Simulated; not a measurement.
## From PBE to G0W0: Ga2Se3 (alpha (ferroelectric) quintuple layer)

Aim: the quasiparticle gap of Ga2Se3 (alpha (ferroelectric) quintuple layer), starting from PBE.

Calculated with an electronic-structure code; PBE, then G0W0 on it, plane waves, PAW.

## 1. Starting point

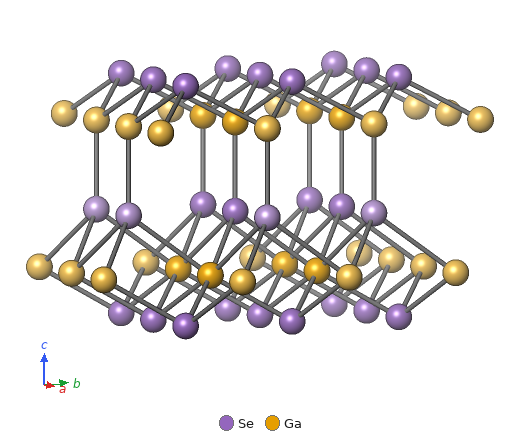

The cell as given, from the side, with the c axis up (selenium purple, gallium orange). 2×2×1 cells are drawn. Some periodic images of atoms are drawn too.

The cell holds 5 atoms: 3 Se and 2 Ga. Its edges and angles: a = 3.842 Å, b = 3.842 Å, c = 35.900 Å, α = 90.0°, β = 90.0°, γ = 120.0°. Vacuum lies along c.

The structure was relaxed with PBE. The runs that relaxed it are not among those shown. The Coulomb interaction is cut off across the vacuum.

## 2. Bands along the symmetry lines

Levels along a band path and on the mesh show where this functional puts the band edges.

This step: DFT, PBE, plane waves, PAW; PAW set soft_1.

Input file input.yaml:

```yaml
crystal:
  lattice:
    - [3.8423570834, 0.0, 0.0]
    - [-1.9211785417, 3.3275788446, 0.0]
    - [0.0, 0.0, 35.9]
  atoms:
    - { symbol: Se, position: [0.0, 0.0, 0.5884270315] }
    - { symbol: Ga, position: [0.3333333333, 0.6666666667, 0.556571838] }
    - { symbol: Se, position: [0.3333333333, 0.6666666667, 0.4908311595] }
    - { symbol: Ga, position: [0.6666666667, 0.3333333333, 0.4462090722] }
    - { symbol: Se, position: [0.0, 0.0, 0.4115729685] }
  periodic: [true, true, false]
kpoints:
  mp_grid: { grid: [6, 6, 1] }
  band_path:
    path:
      - [0, 0, 0]
      - [0.5, 0, 0]
      - [0.3333333333333, 0.3333333333333, 0]
      - [0, 0, 0]
    npoints: 10
hamiltonian:
  xc: pbe
  pseudopotentials: { kind: paw, paw: { folder: soft_1 } }
scf:
  occupations: { method: fermi_dirac, width: 0.02 }
  n_extra_bands: 5
output:
  eigenvalues: true
  write_density: true
  write_potential: true
  elf: true
  volumetric_format: npy
```

Run with:

```bash
dft run input.yaml --threads 4 --pin off --max-ram 17510MiB --backend cpu --events-out ev --progress --plain --runs-dir out
```

Numbers of over 12 decimals in the logs are rounded to 6 here.

The program printed:

```text
scf.n_extra_bands = 5 over 37 filled bands (N_el = 74.0): the run solves 42 bands
Engine: dft, aarch64-unknown-linux-gnu
Pseudopotentials: kind: paw
Pseudopotential: Se, paw, valence charge 16, recommended cutoff 420 eV (normal), soft_1/Se.paw
Pseudopotential: Ga, paw, valence charge 13, recommended cutoff 420 eV (normal), soft_1/Ga.paw
Functional definition: PBE
  parameter kappa = 0.804
  parameter beta = 0.066725
  exchange = pbe_x(kappa = kappa, mu = beta*pi^2/3)
  correlation = pbe_c(beta = beta)
Crystal: 5 atoms, lattice volume = 459.008 Å³
Basis set: ecut = 420 eV, 8927 PW (Γ)
Bands: 42, of which v1, the nominal top of the filled ones, is band 37 counted from 1 (36 counted from 0)
Symmetry: 6 space group operations
Space group: P3m1 (ITA 156), of the structure as read, at distance tolerance 7.7e-5 Å
k-points: 7 of 36 (time reversal used)
Non-local potential: Se, projectors of the file, l = 0: 2, l = 1: 2, l = 2: 3, l = 3: 1
Non-local potential: Ga, projectors of the file, l = 0: 2, l = 1: 2, l = 2: 3, l = 3: 1
PAW form: soft (Blöchl's): semilocal exchange-correlation on the pseudo side does not see the compensation charge
PAW one-centre angular grid: Se, 590 points (default); XC on 64 Gauss nodes
PAW one-centre angular grid: Ga, 590 points (default); XC on 64 Gauss nodes
Initial density: superposition of atomic densities (neutral atoms: chi_scale 0, normalization atom)
Initial wavefunctions: pseudopotential atomic-orbital guess
Functional: x = pbe(κ = 0.804, μ = 0.219515), c = pbe(β = 0.066725)
SCF iter   1: F=—  HF=-23976.320373 eV  |F-HF|=—  |Δ(HF+E_count)|=         —  Δρ=1.92e-2  dr2=2.29e0  ethr=3.10e-3  ⟨swp⟩=11.7  Hψ=1463  notcnv=0
preconditioner: auto → Resta (q_TF=auto, 2.013 Å⁻¹)  ε∞=1.8  [insulator: Δε(μ)=1.601 eV  Ē_g=12.864 eV  σ=0.020 eV  W_gap=1.00  n_scr=64 (ndim 8)  ℏωp=11.5 eV  f_vac=0.722  D(μ)=0.00/eV (n_scr^D=0)  ε∞_Penn≈1.8  vacuum switching on, ρ_ref=1.2e-2 e/Å³]
SCF iter   2: F=—  HF=-23976.127644 eV  |F-HF|=—  |Δ(HF+E_count)|=   1.93e-1  Δρ=1.08e-2  dr2=4.88e0  ethr=3.10e-3  ⟨swp⟩=5.0  Hψ=608  notcnv=0  defer=7
preconditioner: auto → LDOS  [insulator: Δε(μ)=0.368 eV  Ē_g=12.993 eV  σ=0.020 eV  W_gap=0.73  n_scr=64 (ndim 8)  ℏωp=11.5 eV  f_vac=0.724  D(μ)=2.29/eV (n_scr^D=10)  ε∞_Penn≈1.8  β→1.0]
SCF iter   3: F=—  HF=-23975.900933 eV  |F-HF|=—  |Δ(HF+E_count)|=   2.27e-1  Δρ=5.30e-3  dr2=4.29e-1  ethr=3.10e-3  ⟨swp⟩=3.4  Hψ=419  notcnv=0  defer=5
SCF iter   4: F=—  HF=-23976.106222 eV  |F-HF|=—  |Δ(HF+E_count)|=   2.05e-1  Δρ=6.21e-3  dr2=1.56e0  ethr=5.80e-4  ⟨swp⟩=5.1  Hψ=648  notcnv=0  defer=7  recentre
SCF iter   5: F=—  HF=-23975.843895 eV  |F-HF|=—  |Δ(HF+E_count)|=   2.62e-1  Δρ=1.37e-3  dr2=8.52e-3  ethr=5.80e-4  ⟨swp⟩=4.7  Hψ=522  notcnv=0  defer=6
SCF iter   6: F=—  HF=-23975.845674 eV  |F-HF|=—  |Δ(HF+E_count)|=   1.78e-3  Δρ=3.99e-4  dr2=8.94e-4  ethr=1.15e-5  ⟨swp⟩=3.4  Hψ=726  notcnv=0  defer=6
SCF iter   7: F=—  HF=-23975.845714 eV  |F-HF|=—  |Δ(HF+E_count)|=   3.92e-5  Δρ=1.65e-4  dr2=2.34e-4  ethr=1.21e-6  ⟨swp⟩=2.9  Hψ=532  notcnv=0  defer=6
SCF iter   8: F=—  HF=-23975.845718 eV  |F-HF|=—  |Δ(HF+E_count)|=   3.98e-6  Δρ=7.20e-5  dr2=2.11e-5  ethr=3.16e-7  ⟨swp⟩=2.9  Hψ=425  notcnv=0  defer=6
SCF iter   9: F=—  HF=-23975.845759 eV  |F-HF|=—  |Δ(HF+E_count)|=   4.19e-5  Δρ=2.25e-5  dr2=7.55e-6  ethr=2.85e-8  ⟨swp⟩=2.9  Hψ=525  notcnv=0  defer=6
SCF iter  10: F=—  HF=-23975.845761 eV  |F-HF|=—  |Δ(HF+E_count)|=   1.57e-6  Δρ=6.09e-6  dr2=1.36e-7  ethr=1.02e-8  ⟨swp⟩=2.1  Hψ=360  notcnv=0  defer=6
SCF iter  11: F=-23975.845761 eV  HF=-23975.845761 eV  |F-HF|=5.39e-9  |Δ(HF+E_count)|=   2.37e-7  Δρ=2.15e-6  dr2=3.34e-8  ethr=1.35e-10  ⟨swp⟩=13.9  Hψ=1124  notcnv=0
SCF 1 converged in 11 iterations: F = -23975.845761 eV  dr2 = 3.34e-8
  greatest PAW one-centre occupation: 1.000 electrons in one spin orbital (limit 2), on the Se atom at site 4 (counted from 0), in its partial waves of l = 2
NSCF: frozen V_eff on 31 k-points
WARN: The output density's exchange-correlation potential varies sharply where the density is thin. Do not read a vacuum level from v_tot or v_xc, or from such a field of the output density. On a cell that repeats whose density bears no net charge and no dipole along the vacuum's axis use v_es (v_loc + v_h of the components); under efield.dipole_correction with no amplitude use v_es + v_field, which holds any externa [...]
SCF converged after 11 iterations
Free energy (F): -23975.845761 eV
Harris-Foulkes:  -23975.845761 eV  (|F-HF|=5.39e-9)
Internal energy: -23975.845761 eV  (E = F + TS)
E sigma→0 (E₀):  -23975.845761 eV
Fermi energy:    -5.012591 eV
--- Per-component energies (eV) ---
  E_band       = -2242.839964
  E_kinetic    = 553.197894
  E_local      = -250097.386482  (includes V_loc(G=0)·N_el)
  E_nonlocal   = -1247.139377
  E_hartree    = 125156.664076
  E_xc         = -379.957443
  E_vxc        = -380.487300  (∫ρ·V_xc dr)
  E_paw        = -10376.601334  (= ΣΔE_a)
  E_vpaw       = -1384.346124  (= ΣTr[D̂ρ^β])
  E_aug_tail   = -0.001574  (compensation charges beyond the density's cutoff)
  E_ewald      = 112415.378479
  E_smearing   = -0.000000  (= −TS)
  E_closure    = -0.000000  (closes the sum)
  Σ components = -23975.845761   (vs F -23975.845761, Δ=0.00e0)
--- Band table (eV; the first three rows and the last of 7) ---
  k-point 0: bands = [... 33 lower, -5.8686, -5.8686, -5.6900, -5.6900, -4.5662, -3.6263, -1.8247, -1.0554, ... 1 higher]
  k-point 1: bands = [... 33 lower, -6.7563, -6.5628, -6.3238, -5.4948, -3.6055, -2.8914, -1.7572 (-1.7572°), -0.9953, ... 1 higher]
  k-point 2: bands = [... 33 lower, -7.3995, -7.2830, -6.5114, -5.6491, -4.0238, -3.4620, -2.2191, -0.7684, ... 1 higher]
  k-point 6: bands = [... 33 lower, -8.1704, -7.8362, -7.4480, -5.9522, -3.4822, -2.9813, -1.3246, -0.4394, ... 1 higher]
  ° read free of the cell's end (the report's vacuum.weakly_bound_levels)
```

Elapsed: 11 s, on 4 threads of Arm Neoverse V1, shared host; peak memory 0.92 GiB; 44 s of CPU time.

In the SCF lines HF is the Harris–Foulkes energy and dr2 the Hartree energy of the density residual, in eV; the loop may stop once dr2 is under the threshold and the program's other checks hold. Hψ counts applications of the Hamiltonian.

Numbers from this step:

```yaml
filled_bands: 37
gap: 0.9283 eV
valence_top_at: k = (0.150, 0.000, 0.000)
conduction_bottom_at: Γ
least_direct_gap: 1.124 eV
cell_height: 35.90 Å
thickness_between_outer_atoms: 6.349 Å
ionisation_potential_top_face: 4.951 eV
electron_affinity_top_face: 4.023 eV
```

Over mesh and path the gap is 0.928 eV, from k = (0.150, 0.000, 0.000) to k = Γ. The least direct gap found is 1.124 eV, at k = Γ. The program's warnings for this run: xc potential rough in thin density.

Electronic bands along the path, in eV, zero at the top of the highest nominally filled band:

| point | band 34 | band 35 | band 36 | band 37 | band 38 | band 39 | band 40 | band 41 |
| --- | --- | --- | --- | --- | --- | --- | --- | --- |
| Γ | -0.37 | -0.37 | -0.20 | -0.20 | 0.93 | 1.87 | 3.67 | 4.44 |
| M | -2.20 | -2.06 | -0.98 | -0.27 | 1.19 | 1.55 | 2.91 | 4.54 |
| K | -2.68 | -2.34 | -1.95 | -0.46 | 2.01 | 2.51 | 4.17 | 5.06 |
| Γ | -0.37 | -0.37 | -0.20 | -0.20 | 0.93 | 1.87 | 3.67 | 4.44 |

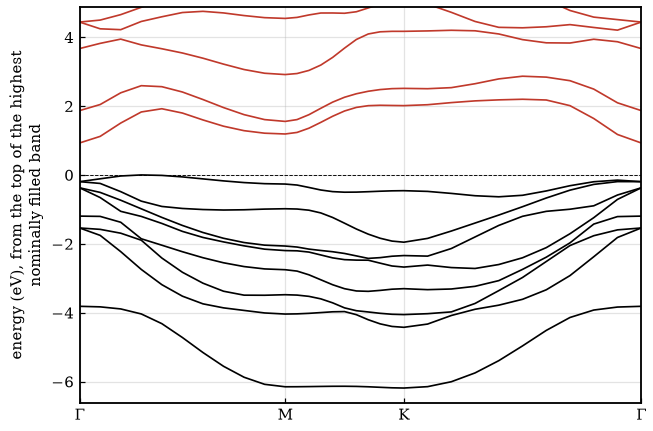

Electronic bands along the path; lines of filled and empty bands in two colours.

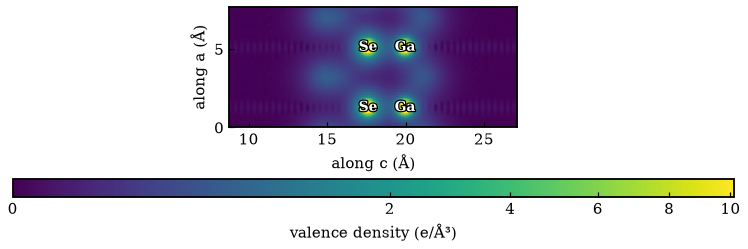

Valence density in the ca plane at fractional y = 0.667, with atoms of Ga and Se within 0.2 Å of it. It is the smooth field of the valence electrons, not physical close to the nuclei. The colour scale is stretched toward low values. The far vacuum is left out of the map.

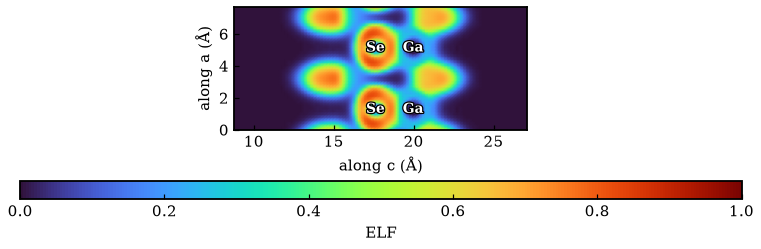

ELF in the ca plane at fractional y = 0.667, with atoms of Ga and Se within 0.2 Å of it. It is the smooth field of the valence electrons, not physical close to the nuclei. The far vacuum is left out of the map.

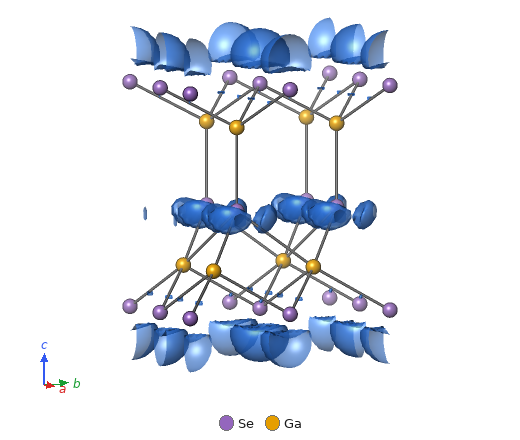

Surface of ELF = 0.81. 2×2×1 cells are drawn. Bonds to atoms that aren't drawn are left out.

## 3. The quasiparticle correction

G0W0 replaces the xc potential by a self-energy built once from the orbitals of the start. Levels are corrected in the window of bands that the input names, at points of the mesh.

This step: G0W0 on PBE, plane waves, PAW; PAW set soft_1.

input.yaml, the sections that differ from step 2:

```yaml
kpoints:
  mp_grid: { grid: [6, 6, 1] }
scf:
  occupations: { method: fixed }
  convergence: { dr2_threshold: 1.0e-10 }
gw:
  n_empty_bands: 546
  ecut_chi: 65.0
  qp_bands: [v2, c2]
  qp_kpoints: band_edges
  screening: { model: contour_deformation }
# crystal, hamiltonian: as in step 2
# output: removed
```

The program printed:

```text
[...]
Crystal: 5 atoms, lattice volume = 459.008 Å³
Basis set: ecut = 420 eV, 8927 PW (Γ)
Bands: 45, of which v1, the nominal top of the filled ones, is band 37 counted from 1 (36 counted from 0)
Symmetry: 6 space group operations
[...]
k-points: 7 of 36 (time reversal used)
[...]
iter 1 solved again at ethr=3.08e-3 eV; its pass at ethr=3.10e-3 eV (dr2=2.28e0 eV) is discarded
[...]
SCF iter  15: F=-23975.845761 eV  HF=-23975.845761 eV  |F-HF|=1.96e-10  |Δ(HF+E_count)|=  1.89e-10  Δρ=9.21e-8  dr2=2.86e-11  ethr=1.00e-12  ⟨swp⟩=19.0  Hψ=1930  notcnv=0
SCF 1 converged in 15 iterations: F = -23975.845761 eV  dr2 = 2.86e-11
[...]
NSCF: frozen V_eff on 7 k-points
G₀W₀ screening: q 1/7
[... further progress lines ...]
SCF converged after 15 iterations
Free energy (F): -23975.845761 eV
[...]
Internal energy: -23975.845761 eV  (E = F + TS)
E sigma→0 (E₀):  -23975.845761 eV
Fermi energy:    -5.494695 eV
[...]
--- Band table (eV; the first three rows and the last of 7) ---
  k-point 0: bands = [... 33 lower, -5.8684, -5.8684, -5.6899, -5.6899, -4.5662, -3.6262, -1.8246 (-1.8246°), -1.0554 (-1.0554°), ... 4 higher]
  k-point 1: bands = [... 33 lower, -6.7563, -6.5627, -6.3237, -5.4947, -3.6054, -2.8913, -1.7572 (-1.7572°), -0.9952 (-0.9952°), ... 4 higher]
  k-point 2: bands = [... 33 lower, -7.3995, -7.2829, -6.5112, -5.6490, -4.0237, -3.4619, -2.2190, -0.7683 (-0.7683°), ... 4 higher]
  k-point 6: bands = [... 33 lower, -8.1703, -7.8361, -7.4479, -5.9521, -3.4821, -2.9813, -1.3245, -0.4394, ... 4 higher]
  ° read free of the cell's end (the report's vacuum.weakly_bound_levels)
--- G₀W₀: contour deformation, 7 samples at zero and on the imaginary axis and 2 off it, 36 q-points, 546 empty bands' worth ---
  eigenvalues of the whole cell's RPA ε∞ on this k-mesh (on a slab, of 1 + 4πα/V) = 1.2222, 3.4083, 3.4083; static W/v taken at q = 0 is 0.475110
  gw.qp_kpoints: band_edges: 5 of 7 stored k-points solved, in 1 pass; an edge of the gap read off the rows below is read off those points alone
    valence top: of the k-points left out ik 5 came nearest to being solved in a further pass, in band 37 (counted from 1, as in the quasiparticle table): it holds the edge there only if its correction is more favourable than any solved in that band by at least 0.544 eV; those differ by 0.058 eV
    conduction bottom: of the k-points left out ik 5 came nearest to being solved in a further pass, in band 38 (counted from 1, as in the quasiparticle table): it holds the edge there only if its correction is more favourable than any solved in that band by at least 0.873 eV; those differ by 0.190 eV
    ik  band        ε_KS         Σx   Σc(E_QP)       V_xc       Z   E_QP_lin       E_QP  E_QP is
     0    36     -5.6899   -17.8087     1.8735   -15.4600  0.7269    -6.1740    -6.1650  root
     0    37     -5.6899   -17.8087     1.8735   -15.4600  0.7269    -6.1740    -6.1650  root
     0    38     -4.5662   -10.4814    -2.8812   -13.9638  0.7603    -3.9535    -3.9649  root
     0    39     -3.6262   -10.4880    -3.2362   -14.3744  0.7581    -2.9602    -2.9761  root
     1    36     -6.3237   -16.7551     2.0433   -14.1980  0.7107    -6.8518    -6.8375  root
     1    37     -5.4947   -17.8357     1.7838   -15.5985  0.7287    -5.9555    -5.9479  root
     1    38     -3.6054   -11.0181    -3.1487   -14.8383  0.7467    -2.9168    -2.9340  root
     1    39     -2.8913   -10.3166    -3.4802   -14.4338  0.7413    -2.2349    -2.2543  root
     2    36     -6.5112   -16.7328     2.0894   -14.1430  0.7015    -7.0256    -7.0117  root
     2    37     -5.6490   -17.7557     1.8541   -15.4244  0.7259    -6.1350    -6.1261  root
     2    38     -4.0237    -9.7947    -3.0624   -13.3921  0.7528    -3.4795    -3.4887  root
     2    39     -3.4619    -9.7037    -3.4099   -13.7119  0.7506    -2.8500    -2.8636  root
     3    36     -6.4764   -16.7204     2.1089   -14.1138  0.6987    -6.9876    -6.9741  root
     3    37     -5.7595   -17.7236     1.9002   -15.3334  0.7239    -6.2592    -6.2494  root
     3    38     -4.3054    -9.8597    -2.9367   -13.2930  0.7537    -3.8015    -3.8088  root
     3    39     -3.9405    -9.7262    -3.2445   -13.5515  0.7565    -3.3480    -3.3597  root
     6    36     -7.4479   -17.0858     2.1122   -14.4827  0.6952    -7.9480    -7.9388  root
     6    37     -5.9521   -17.0388     2.0437   -14.4837  0.7122    -6.4755    -6.4635  root
     6    38     -3.4821    -9.1746    -3.2595   -12.9154  0.7484    -2.9924    -3.0009  root
     6    39     -2.9813   -10.4114    -3.5045   -14.6069  0.7403    -2.2692    -2.2904  root
```

Run time: 11 min. Hardware: 4 threads; peak memory 6.9 GiB.

Numbers from this step:

```
bands summed                                    : 583
plane waves in the screening matrix             : 581
q-points in the mesh                            : 36
G0W0 gap over the corrected points              : 1.983 eV
k of the valence top                            : 0, 0.1667, 0
k of the conduction bottom                      : 0, 0, 0
starting gap on the mesh                        : 0.9285 eV
Z at the valence top                            : 0.7287
Z at the conduction bottom                      : 0.7603
least direct G0W0 gap over the corrected points : 2.200 eV
```

Over 5 of 7 irreducible mesh points the G0W0 gap is 1.983 eV, from k = (0.000, 0.167, 0.000) to k = Γ. The PBE gap of this run on the mesh is 0.929 eV. The two states that bound the G0W0 gap lie that far apart at the start, so the correction of the gap is 1.983 − 0.929 = +1.054 eV.

Labels follow the order of the start: v1 is the top filled band, c1 the lowest empty one; levels that stay degenerate share a row, the window can cut a multiplet, doubted levels are not marked in this list, bands outside the window were not corrected, and the list may be a part of the corrected levels. Levels before and after the correction, in eV, zero at the valence-band top of each column:

|  | conduction bottom | valence top |
| --- | --- | --- |
| Kohn-Sham | 0.93 | 0.00 |
| G0W0 | 1.98 | 0.00 |

|  | level | occupation | energy (eV) |
| --- | --- | --- | --- |
| Kohn-Sham | Γ v2-v1 | 2 | -0.195 |
| Kohn-Sham | Γ c1 | 0 | 0.929 |
| Kohn-Sham | Γ c2 | 0 | 1.868 |
| Kohn-Sham | (0 0.167 0) v2 | 2 | -0.829 |
| Kohn-Sham | (0 0.167 0) v1 | 2 | 0.000 |
| Kohn-Sham | (0 0.167 0) c1 | 0 | 1.889 |
| Kohn-Sham | (0 0.167 0) c2 | 0 | 2.603 |
| G0W0 | Γ v2-v1 | 2 | -0.217 |
| G0W0 | Γ c1 | 0 | 1.983 |
| G0W0 | Γ c2 | 0 | 2.972 |
| G0W0 | (0 0.167 0) v2 | 2 | -0.890 |
| G0W0 | (0 0.167 0) v1 | 2 | 0.000 |
| G0W0 | (0 0.167 0) c1 | 0 | 3.014 |
| G0W0 | (0 0.167 0) c2 | 0 | 3.694 |

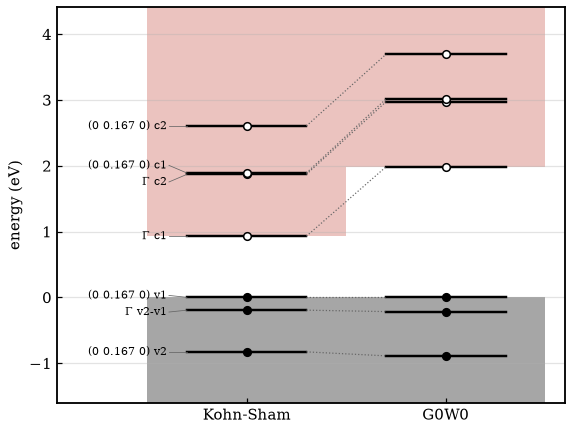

Levels before and after the correction. Shaded: valence and conduction bands. Filled marks are occupied levels, open marks empty ones.

The parts of the quasiparticle energy for the two states that bound the G0W0 gap, in eV on the run's own scale (QP = start + Σx + Σc − Vxc, with Σc at the quasiparticle energy):

| edge | k | band | start | Σx | Σc | Vxc | Z | QP |
| --- | --- | --- | --- | --- | --- | --- | --- | --- |
| valence top | (0.000, 0.167, 0.000) | 37 | −5.495 | −17.836 | 1.784 | −15.598 | 0.729 | −5.948 |
| conduction bottom | Γ | 38 | −4.566 | −10.481 | −2.881 | −13.964 | 0.760 | −3.965 |

[end of part 1 of 2]

[Paths, hosts, dates, memory and timing lines, banners, echoed tables and standing remarks are left out of the program output.]

[Logs are printed without paths, hosts, clocks, repeated set-up lines and the standing remarks that a program may print on its own settings, such as how far it seeks lower states.]

[Runs of the session that timed out or met a known fault of the program may be left out.]

[Cells called generated may have been cut or substituted from an entry of the Crystallography Open Database or the Materials Project.]

[Hosts, paths, dates, database ids (printed as entryN), source tags and the programs' standing remarks are cut or masked in the printed files.]
